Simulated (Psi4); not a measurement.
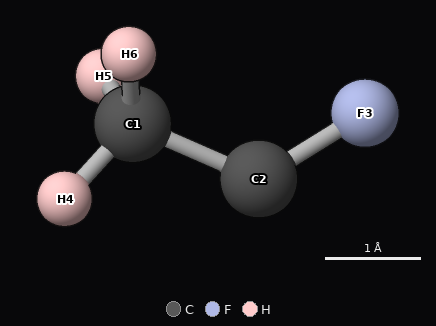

**Figure 1.** The structure as given in the input (ball-and-stick view, seen at a tilt; atoms are numbered from 1 in the order of the input). Bond lengths as drawn: C–C 1.46 Å, C–F 1.34 Å and C–H 1.09 to 1.10 Å.

## Field calculation of C2H3F

The run: field calculation of C2H3F, multiplicity 3. Method and program: MP3/cc-pVDZ-DK, UHF, in an applied electric field (Psi4 1.11).

The geometry comes from this level: GFN2-xTB.

Input (calc.py)
```python
import psi4

psi4.set_memory(1600000000)
psi4.set_num_threads(1)
psi4.core.set_output_file('psi4.out', False)

geom = psi4.geometry("""
0 3
C     -0.329570     0.235100    -0.209810
C      0.279200    -0.894820     0.477170
F      1.542650    -0.935780     0.909790
H     -1.370740     0.003860    -0.424550
H      0.177520     0.448790    -1.161080
H     -0.299060     1.142850     0.408490
symmetry c1
no_reorient
no_com
""")

psi4.set_options({
    'basis': 'cc-pVDZ-DK',
    'reference': 'uhf',
    'freeze_core': True,
    'mp_type': 'df',
    'perturb_h': True,
    'perturb_with': 'dipole',
    'perturb_dipole': [0.0, 0.0, 0.02],
})

result = psi4.energy("mp3", molecule=geom)
print(f'mp3 energy: {result:.10f} Eh')
for k, v in sorted(psi4.core.scalar_variables().items()):
    print(f'{k:45s} {v:18.10f}')
```

Command:
```bash
python calc.py
```

What the program printed
```
For method 'MP3', SCF Algorithm Type (re)set to DISK_DF.

   => Loading Basis Set <=

    Name: CC-PVDZ-DK
    Role: ORBITAL
    Keyword: BASIS

         ---------------------------------------------------------
                                   SCF
                              UHF Reference
                        1 Threads,   1525 MiB Core
         ---------------------------------------------------------

  ==> Geometry <==

    Molecular point group: c1
    Full point group: C1

    Geometry (in Angstrom), charge = 0, multiplicity = 3:

       Center              X                  Y                   Z               Mass
    ------------   -----------------  -----------------  -----------------  -----------------
         C           -0.329570000000     0.235100000000    -0.209810000000    12.000000000000
         C            0.279200000000    -0.894820000000     0.477170000000    12.000000000000
         F            1.542650000000    -0.935780000000     0.909790000000    18.998403162730
         H           -1.370740000000     0.003860000000    -0.424550000000     1.007825032230
         H            0.177520000000     0.448790000000    -1.161080000000     1.007825032230
         H           -0.299060000000     1.142850000000     0.408490000000     1.007825032230

  Running in c1 symmetry.

  Rotational constants: A =      2.31049  B =      0.18148  C =      0.17381 [cm^-1]
  Rotational constants: A =  69266.76270  B =   5440.58486  C =   5210.65325 [MHz]
  Nuclear repulsion =   65.241832385208582

  Charge       = 0
  Multiplicity = 3
  Electrons    = 24
  Nalpha       = 13
  Nbeta        = 11

  ==> Algorithm <==

  SCF Algorithm Type is DISK_DF.
  DIIS enabled.
  MOM disabled.
  Fractional occupation disabled.
  Guess Type is SAD.
  Energy threshold   = 1.00e-08
  Density threshold  = 1.00e-08
  Integral threshold = 1.00e-12

  ==> Primary Basis <==

  Basis Set: CC-PVDZ-DK
    Blend: CC-PVDZ-DK
    Number of shells: 27
    Number of basis functions: 57
    Number of Cartesian functions: 60
    Spherical Harmonics?: true
    Max angular momentum: 2

   => Loading Basis Set <=

    Name: (CC-PVDZ-DK AUX)
    Role: JKFIT
    Keyword: DF_BASIS_SCF

  ==> Integral Setup <==

  ==> DiskDFJK: Density-Fitted J/K Matrices <==

    J tasked:                  Yes
    K tasked:                  Yes
    wK tasked:                  No
    Integrals threads:           1
    Memory [MiB]:             1144
    Algorithm:                Core
    Integral Cache:           SAVE
    Schwarz Cutoff:          1E-12
    Fitting Condition:       1E-10

   => Auxiliary Basis Set <=

  Basis Set: (CC-PVDZ-DK AUX)
    Blend: DEF2-UNIVERSAL-JKFIT
    Number of shells: 93
    Number of basis functions: 281
    Number of Cartesian functions: 331
    Spherical Harmonics?: true
    Max angular momentum: 4

  Perturbing V by 0.020000 mu(z).
  Minimum eigenvalue in the overlap matrix is 6.4292989855E-03.
  Reciprocal condition number of the overlap matrix is 1.2998130777E-03.
    Using symmetric orthogonalization.

  ==> Pre-Iterations <==

  SCF Guess: Superposition of Atomic Densities via on-the-fly atomic UHF (no occupation information).

   -------------------------
    Irrep   Nso     Nmo
   -------------------------
     A         57      57
   -------------------------
    Total      57      57
   -------------------------

  ==> Iterations <==

                           Total Energy        Delta E     RMS |[F,P]|

   @DF-UHF iter SAD:  -176.03212117187877   -1.76032e+02   0.00000e+00
   @DF-UHF iter   1:  -176.74480072949538   -7.12680e-01   5.61670e-03 DIIS/ADIIS
   @DF-UHF iter   2:  -176.80966658532796   -6.48659e-02   2.09958e-03 DIIS/ADIIS
   @DF-UHF iter   3:  -176.81906814945046   -9.40156e-03   8.06960e-04 DIIS/ADIIS
   @DF-UHF iter   4:  -176.82134291036942   -2.27476e-03   2.58918e-04 DIIS/ADIIS
   @DF-UHF iter   5:  -176.82156763687897   -2.24727e-04   1.20327e-04 DIIS/ADIIS
   @DF-UHF iter   6:  -176.82162840739923   -6.07705e-05   4.81208e-05 DIIS
   @DF-UHF iter   7:  -176.82164059483912   -1.21874e-05   1.70928e-05 DIIS
   @DF-UHF iter   8:  -176.82164224855680   -1.65372e-06   5.50048e-06 DIIS
   @DF-UHF iter   9:  -176.82164241067537   -1.62119e-07   2.15568e-06 DIIS
   @DF-UHF iter  10:  -176.82164243659375   -2.59184e-08   7.51049e-07 DIIS
   @DF-UHF iter  11:  -176.82164243988325   -3.28950e-09   2.62299e-07 DIIS
   @DF-UHF iter  12:  -176.82164244032589   -4.42640e-10   8.54528e-08 DIIS
   @DF-UHF iter  13:  -176.82164244037591   -5.00222e-11   2.82919e-08 DIIS
   @DF-UHF iter  14:  -176.82164244038097   -5.05906e-12   1.18561e-08 DIIS
   @DF-UHF iter  15:  -176.82164244038182   -8.52651e-13   3.89527e-09 DIIS
  Energy and wave function converged.

  ==> Post-Iterations <==

   @Spin Contamination Metric:   1.159503657E-02
   @S^2 Expected:                2.000000000E+00
   @S^2 Observed:                2.011595037E+00
   @S   Expected:                1.000000000E+00
   @S   Observed:                1.000000000E+00

    Orbital Energies [Eh]
    ---------------------

    Alpha Occupied:

       1A    -26.324906     2A    -11.339379     3A    -11.247901
       4A     -1.660255     5A     -1.064610     6A     -0.872651
       7A     -0.744260     8A     -0.733480     9A     -0.682892
      10A     -0.596419    11A     -0.574408    12A     -0.462745
      13A     -0.372081

    Alpha Virtual:

      14A      0.192606    15A      0.245489    16A      0.286767
      17A      0.321436    18A      0.374799    19A      0.599421
      20A      0.617177    21A      0.651398    22A      0.668764
      23A      0.689058    24A      0.755334    25A      0.845143
      26A      0.863339    27A      0.898585    28A      0.974416
      29A      1.095907    30A      1.172826    31A      1.325635
      32A      1.337177    33A      1.385767    34A      1.494889
      35A      1.559537    36A      1.621574    37A      1.641700
      38A      1.668313    39A      1.873681    40A      1.899057
      41A      1.908882    42A      1.995064    43A      2.026550
      44A      2.142237    45A      2.161037    46A      2.296503
      47A      2.468757    48A      2.575063    49A      2.596281
      50A      2.727227    51A      2.789068    52A      2.814468
      53A      3.955264    54A      3.957924    55A      4.177850
      56A      4.236769    57A      4.506210

    Beta Occupied:

       1A    -26.314792     2A    -11.286581     3A    -11.248360
       4A     -1.629284     5A     -1.010098     6A     -0.809781
       7A     -0.681955     8A     -0.675152     9A     -0.610244
      10A     -0.566245    11A     -0.561174

    Beta Virtual:

      12A      0.106624    13A      0.173315    14A      0.207210
      15A      0.252169    16A      0.297907    17A      0.371502
      18A      0.407019    19A      0.658981    20A      0.668416
      21A      0.673713    22A      0.779488    23A      0.789452
      24A      0.814744    25A      0.854865    26A      0.872027
      27A      0.921050    28A      1.014807    29A      1.148239
      30A      1.198618    31A      1.391661    32A      1.403214
      33A      1.431617    34A      1.524542    35A      1.592840
      36A      1.653837    37A      1.674112    38A      1.702362
      39A      1.887801    40A      1.923574    41A      1.926806
      42A      2.022804    43A      2.063998    44A      2.164365
      45A      2.185732    46A      2.307124    47A      2.479611
      48A      2.594104    49A      2.605099    50A      2.731791
      51A      2.794276    52A      2.818929    53A      3.975173
      54A      3.978172    55A      4.198259    56A      4.252411
      57A      4.521490

    Final Occupation by Irrep:
              A
    DOCC [    11 ]
    SOCC [     2 ]
    NA   [    13 ]
    NB   [    11 ]

  @DF-UHF Final Energy:  -176.82164244038182

   => Energetics <=

    Nuclear Repulsion Energy =             65.2418323852085820
    One-Electron Energy =                -372.0572961571243695
    Two-Electron Energy =                 129.9938213315339794
    Total Energy =                       -176.8216424403818223

  UHF NO Occupations:
  HONO-2 :   11  A 1.9971454
  HONO-1 :   12  A 1.0000000
  HONO-0 :   13  A 1.0000000
  LUNO+0 :   14  A 0.0028546
  LUNO+1 :   15  A 0.0011302
  LUNO+2 :   16  A 0.0007567
  LUNO+3 :   17  A 0.0004416

Computation Completed

Properties will be evaluated at   0.000000,   0.000000,   0.000000 [a0]

Properties computed using the SCF density matrix

 Multipole Moments:

 ------------------------------------------------------------------------------------
     Multipole            Electronic (a.u.)      Nuclear  (a.u.)        Total (a.u.)
 ------------------------------------------------------------------------------------

 L = 1.  Multiply by 2.5417464519 to convert [e a0] to [Debye]
 Dipole X            :        -23.4560225           22.8455605           -0.6104620
 Dipole Y            :         20.7638799          -20.3803939            0.3834860
 Dipole Z            :        -16.9757397           16.2802362           -0.6955035
 Magnitude           :                                                    1.0017237

 ------------------------------------------------------------------------------------

	total time  =          1 seconds =       0.02 minutes
  Constructing Basis Sets for DFOCC...

   => Loading Basis Set <=

    Name: (CC-PVDZ-DK AUX)
    Role: JKFIT
    Keyword: DF_BASIS_SCF

   => Loading Basis Set <=

    Name: (CC-PVDZ-DK AUX)
    Role: RIFIT
    Keyword: DF_BASIS_CC

  Module DFOCC Options:
  ----------------------------------------------------------------------------
  ACTIVE                        => (empty)
  BASIS_RELATIVISTIC            => (empty)
  BENCH                         => (empty)
  CC_DIIS_MAX_VECS              => (empty)
  CC_DIIS_MIN_VECS              => (empty)
  CC_LAMBDA                     => (empty)
  CC_MAXITER                    => (empty)
  CC_TYPE                       => (empty)
  CHOLESKY                      => FALSE           !
  CHOLESKY_TOLERANCE            => (empty)
  CI_TYPE                       => (empty)
  COMPUT_S2                     => (empty)
  CUBEPROP_BASIS_FUNCTIONS      => (empty)
  CUBEPROP_FILEPATH             => (empty)
  CUBEPROP_ISOCONTOUR_THRESHOLD => (empty)
  CUBEPROP_ORBITALS             => (empty)
  CUBEPROP_TASKS                => (empty)
  CUBIC_BASIS_TOLERANCE         => (empty)
  CUBIC_BLOCK_MAX_POINTS        => (empty)
  CUBIC_GRID_OVERAGE            => (empty)
  CUBIC_GRID_SPACING            => (empty)
  CUTOFF                        => (empty)
  DDX                           => (empty)
  DEBUG                         => (empty)
  DERTYPE                       => (empty)
  DF_BASIS_CC                   => (empty)
  DIE_IF_NOT_CONVERGED          => (empty)
  DKH_ORDER                     => (empty)
  DOCC                          => (empty)
  DO_DIIS                       => (empty)
  DO_LEVEL_SHIFT                => (empty)
  DO_SCS                        => FALSE           !
  DO_SOS                        => FALSE           !
  E3_SCALE                      => (empty)
  EKT_IP                        => (empty)
  EXTERNAL_POTENTIAL_SYMMETRY   => (empty)
  E_CONVERGENCE                 => 1e-06           !
  FREEZE_CORE                   => 1               !
  FREEZE_CORE_POLICY            => (empty)
  FROZEN_DOCC                   => (empty)
  FROZEN_UOCC                   => (empty)
  HESS_TYPE                     => (empty)
  INTEGRAL_CUTOFF               => (empty)
  INTEGRAL_PACKAGE              => (empty)
  LEVEL_SHIFT                   => (empty)
  LINEQ_SOLVER                  => (empty)
  LITERAL_CFOUR                 => (empty)
  LS_THC_BASIS_TOLERANCE        => (empty)
  LS_THC_DF                     => (empty)
  LS_THC_PRUNING_SCHEME         => (empty)
  LS_THC_RADIAL_POINTS          => (empty)
  LS_THC_SPHERICAL_POINTS       => (empty)
  LS_THC_S_EPSILON              => (empty)
  LS_THC_WEIGHTS_TOLERANCE      => (empty)
  MAT_NUM_COLUMN_PRINT          => (empty)
  MAX_MOGRAD_CONVERGENCE        => (empty)
  MAX_RADIAL_MOMENT             => (empty)
  MBIS_D_CONVERGENCE            => (empty)
  MBIS_MAXITER                  => (empty)
  MBIS_PRUNING_SCHEME           => (empty)
  MBIS_RADIAL_POINTS            => (empty)
  MBIS_SPHERICAL_POINTS         => (empty)
  MOLDEN_WITH_VIRTUAL           => (empty)
  MOLDEN_WRITE                  => (empty)
  MO_DIIS_NUM_VECS              => (empty)
  MO_MAXITER                    => (empty)
  MO_STEP_MAX                   => (empty)
  MP2_AMP_TYPE                  => (empty)
  MP2_OS_SCALE                  => (empty)
  MP2_SOS_SCALE                 => (empty)
  MP2_SOS_SCALE2                => (empty)
  MP2_SS_SCALE                  => (empty)
  MP2_TYPE                      => (empty)
  MP_TYPE                       => DF              !
  NAT_ORBS                      => FALSE           !
  NUM_FROZEN_DOCC               => (empty)
  NUM_FROZEN_UOCC               => (empty)
  NUM_GPUS                      => (empty)
  OCC_ORBS_PRINT                => (empty)
  OEPROP                        => (empty)
  OO_SCALE                      => (empty)
  OPT_METHOD                    => (empty)
  ORBITAL_OPTIMIZER_PACKAGE     => (empty)
  ORB_OPT                       => FALSE           !
  ORB_RESP_SOLVER               => (empty)
  ORTH_TYPE                     => (empty)
  PARENT_SYMMETRY               => (empty)
  PCG_BETA_TYPE                 => (empty)
  PCG_CONVERGENCE               => (empty)
  PCG_MAXITER                   => (empty)
  PCM                           => (empty)
  PE                            => (empty)
  PPL_TYPE                      => (empty)
  PRINT                         => (empty)
  PRINT_NOONS                   => (empty)
  PROPERTIES                    => (empty)
  PROPERTIES_ORIGIN             => (empty)
  PUREAM                        => (empty)
  QCHF                          => (empty)
  QC_MODULE                     => (empty)
  RAS1                          => (empty)
  RAS2                          => (empty)
  RAS3                          => (empty)
  RAS4                          => (empty)
  READ_SCF_3INDEX               => (empty)
  REGULARIZATION                => (empty)
  REG_PARAM                     => (empty)
  RELATIVISTIC                  => (empty)
  REMP_A                        => (empty)
  RESTRICTED_DOCC               => (empty)
  RESTRICTED_UOCC               => (empty)
  RMS_MOGRAD_CONVERGENCE        => (empty)
  R_CONVERGENCE                 => (empty)
  SCF_TYPE                      => DISK_DF         !
  SCREENING                     => (empty)
  SCS_TYPE                      => (empty)
  SOCC                          => (empty)
  SOS_TYPE                      => (empty)
  TRIPLES_IABC_TYPE             => (empty)
  WFN                           => (empty)
  WFN_TYPE                      => DF-OMP3         !
  WRITER_FILE_LABEL             => (empty)
  ZORA_BASIS_TOLERANCE          => (empty)
  ZORA_NR_DEBUG                 => (empty)
  ZORA_PRUNING_SCHEME           => (empty)
  ZORA_RADIAL_POINTS            => (empty)
  ZORA_SPHERICAL_POINTS         => (empty)

	For this residual convergence, default PCG convergence is:     1.00e-07
	For this energy convergence, default residual convergence is:     3.16e-07

 ==============================================================================
 ==============================================================================
 ==============================================================================

                     DF-MP3

 ==============================================================================
 ==============================================================================
 ==============================================================================

	MO spaces...

	 FC   AOCC   BOCC  AVIR   BVIR   FV
	------------------------------------------
	  3    10     8    44     46     0

	Number of basis functions in the DF-CC basis: 591

	Total memory requirement for DF+CC int:     17.07 MB

	Computing DF-MP2 energy ...
	=======================================================================
	Nuclear Repulsion Energy (a.u.)    :    65.24183238520858
	DF-HF Energy (a.u.)                :  -176.82164244038182
	REF Energy (a.u.)                  :  -176.82164244038182
	Alpha-Alpha Contribution (a.u.)    :    -0.05856371711054
	Alpha-Beta Contribution (a.u.)     :    -0.30580862939157
	Beta-Beta Contribution (a.u.)      :    -0.04833211517089
	Scaled_SS Correlation Energy (a.u.):    -0.03563194409381
	Scaled_OS Correlation Energy (a.u.):    -0.36697035526989
	DF-SCS-MP2 Total Energy (a.u.)     :  -177.22424473974553
	DF-SOS-MP2 Total Energy (a.u.)     :  -177.21919365859088
	DF-SCS(N)-MP2 Total Energy (a.u.)  :  -177.00977910519711
	DF-MP2 Correlation Energy (a.u.)   :    -0.41270446167300
	DF-MP2 Total Energy (a.u.)         :  -177.23434690205482
	=======================================================================

	=======================================================================
	================ MP3 FINAL RESULTS ====================================
	=======================================================================
	Nuclear Repulsion Energy (a.u.)    :    65.24183238520858
	SCF Energy (a.u.)                  :  -176.82164244038182
	REF Energy (a.u.)                  :  -176.82164244038182
	Alpha-Alpha Contribution (a.u.)    :    -0.05705575104471
	Alpha-Beta Contribution (a.u.)     :    -0.33262756813014
	Beta-Beta Contribution (a.u.)      :    -0.04533481533702
	3rd Order Energy (a.u.)            :    -0.02231367283886
	DF-MP2.5 Correlation Energy (a.u.) :    -0.42386129809243
	DF-MP2.5 Total Energy (a.u.)       :  -177.24550373847427
	DF-MP3 Correlation Energy (a.u.)   :    -0.43501813451187
	DF-MP3 Total Energy (a.u.)         :  -177.25666057489369
	=======================================================================

	total time  =          1 seconds =       0.02 minutes
```

Standard output
```
mp3 energy: -177.2566605749 Eh
CURRENT CORRELATION ENERGY                         -0.4350181345
CURRENT ENERGY                                   -177.2566605749
CURRENT REFERENCE ENERGY                         -176.8216424404
DD SOLVATION ENERGY                                 0.0000000000
HF KINETIC ENERGY                                 177.7116887685
HF POTENTIAL ENERGY                              -354.5333312088
HF TOTAL ENERGY                                  -176.8216424404
HF VIRIAL RATIO                                     1.9949916275
MP2 CORRELATION ENERGY                             -0.4127044617
MP2 DOUBLES ENERGY                                 -0.4127044617
MP2 OPPOSITE-SPIN CORRELATION ENERGY               -0.3058086294
MP2 SAME-SPIN CORRELATION ENERGY                   -0.1068958323
MP2 SINGLES ENERGY                                  0.0000000000
MP2 TOTAL ENERGY                                 -177.2343469021
MP2.5 CORRELATION ENERGY                           -0.4238612981
MP2.5 DOUBLES ENERGY                               -0.4238612981
MP2.5 OPPOSITE-SPIN CORRELATION ENERGY             -0.3192180988
MP2.5 SAME-SPIN CORRELATION ENERGY                 -0.1046431993
MP2.5 SINGLES ENERGY                                0.0000000000
MP2.5 TOTAL ENERGY                               -177.2455037385
MP3 CORRELATION ENERGY                             -0.4350181345
MP3 DOUBLES ENERGY                                 -0.4350181345
MP3 OPPOSITE-SPIN CORRELATION ENERGY               -0.3326275681
MP3 SAME-SPIN CORRELATION ENERGY                   -0.1023905664
MP3 SINGLES ENERGY                                  0.0000000000
MP3 TOTAL ENERGY                                 -177.2566605749
NUCLEAR REPULSION ENERGY                           65.2418323852
ONE-ELECTRON ENERGY                              -372.0572961571
PCM POLARIZATION ENERGY                             0.0000000000
PE ENERGY                                           0.0000000000
SCF ITERATION ENERGY                             -176.8216424404
SCF ITERATIONS                                     15.0000000000
SCF TOTAL ENERGY                                 -176.8216424404
SCS(N)-MP2 CORRELATION ENERGY                      -0.1881366648
SCS(N)-MP2 TOTAL ENERGY                          -177.0097791052
SCS-MP2 CORRELATION ENERGY                         -0.4026022994
SCS-MP2 TOTAL ENERGY                             -177.2242447397
SOS-MP2 CORRELATION ENERGY                         -0.3975512182
SOS-MP2 TOTAL ENERGY                             -177.2191936586
TWO-ELECTRON ENERGY                               129.9938213315
```

Key numbers

```json
{"quantity": "outcome", "value": "converged"}
{"quantity": "total energy", "value": "−177.256661 hartree"}
{"quantity": "SCF energy", "value": "−176.821642 hartree"}
{"quantity": "MP2 energy", "value": "−177.234347 hartree"}
{"quantity": "correlation energy", "value": "−0.435018 hartree"}
{"quantity": "basis functions", "value": "57"}
{"quantity": "⟨S²⟩", "value": "2.012"}
{"quantity": "hardware", "value": "1 thread of INTEL XEON PLATINUM @ 2.10GHz (Emerald Rapids), 24 GiB of memory available, shared host"}
{"quantity": "wall time", "value": "3 s"}
{"quantity": "peak memory", "value": "0.24 GiB"}
```
